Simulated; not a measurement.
# CH$_{2}$BSSi (doublet): what the fields show

The calculation's input:

```
crystal:
  periodic: [false, false, false]
  atoms:
    - { symbol: Si, position_ang: [-0.03072, 1.6674, -0.21923] }
    - { symbol: C, position_ang: [0.27623, 0.11534, 0.6298] }
    - { symbol: B, position_ang: [0.17043, -1.18586, -0.04379] }
    - { symbol: S, position_ang: [-0.02856, -2.59327, -0.82896] }
    - { symbol: H, position_ang: [-1.18432, 1.82527, -1.11706] }
    - { symbol: H, position_ang: [1.05646, 2.31084, 0.47187] }
magnetization:
  spin_polarized: true
  initial_magnetization: 1
basis:
  gaussian: { orbitals: def2-SVP }
hamiltonian:
  xc: lda
relax:
  f_tol: 0.02
  max_steps: 50
output:
  orbitals: {}
```

Launched as:

```sh
dft run input.yaml --threads 2 --pin off --max-ram 3072MiB --backend cpu --events-out ev --progress --plain --runs-dir out
```

The fields are those of the run's last geometry, not of the input's.

Computed with UKS LDA/def2-SVP.

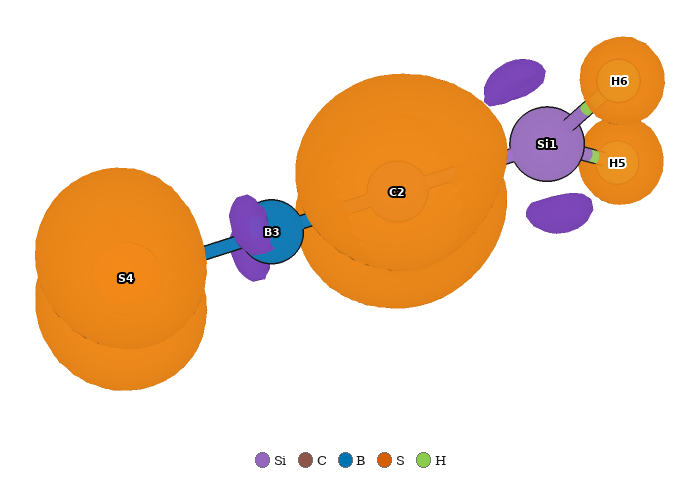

Figure 1. Isosurfaces of the spin density (α minus β) at +0.015 (orange) and −0.015 e/Å³ (purple), seen at an oblique angle.

### Where is the unpaired spin?

The unpaired spin (1 electron) lies mostly on C2 (about 0.5) and S4 (about 0.3), in electrons by Hirshfeld's partition.

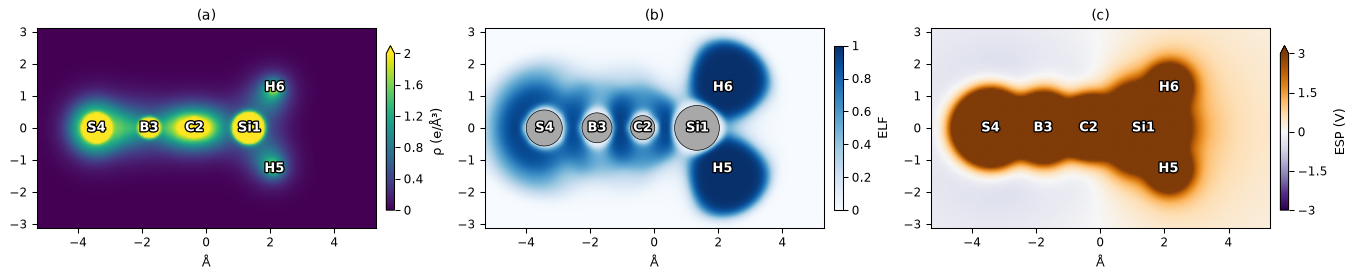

Figure 2. (a) electron density; (b) electron localisation function; (c) molecular electrostatic potential on the molecular plane. Grey discs cover the atomic cores in the ELF map.

### Interpret the plot.

Atoms in the plane: Si, C, B, S and H.
C–B (1.43 Å): the density is about 1.7 e/Å³ at the midpoint; the ELF peaks at about 0.95 between the atoms (localised, covalent bonding).
B–S (1.65 Å): ρ at the midpoint is about 1.5 e/Å³; the ELF peaks at about 0.90 between the atoms, as expected for a covalent bond.
C–Si (1.70 Å): ρ at the midpoint is about 1.1 e/Å³; the ELF peaks at about 0.90 between the atoms: a covalent bond.
Si–H (1.50 Å): ρ at the midpoint is about 0.76 e/Å³; the ELF climbs to about 1 towards the hydrogen, as it does in any bond to H.
The ELF also peaks beside S4, away from the bonds: non-bonding electrons, paired or unpaired.
Outside the dense part of the molecule the potential is most negative (−0.4 V) near S4.

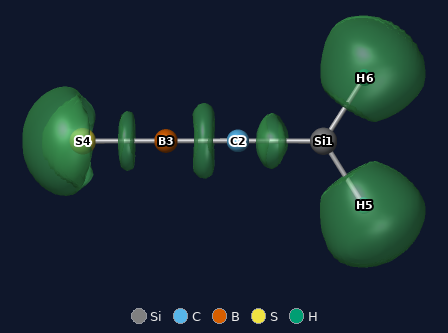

Figure 3. Isosurface of the ELF at 0.85 (green), seen across its widest extent. Only the valence region is drawn (cores and ρ < 0.01 e/Å³ removed).

### Describe the localisation domains.

At this value the surface marks out one region between bonded B–C atoms (shared pairs), one region between bonded B–S atoms (shared pairs), one region between bonded C–Si atoms (shared pairs), two regions around hydrogen nuclei and one ring or bowl of non-bonding electrons around S.

The LDA/def2-SVP relaxation behind this (6 atoms in its input) took 8.1 s of wall time on 2 threads of Intel Xeon Platinum 8488C (Sapphire Rapids), with a peak memory of 0.2 GiB. The host was shared with other jobs. The program was a development build.
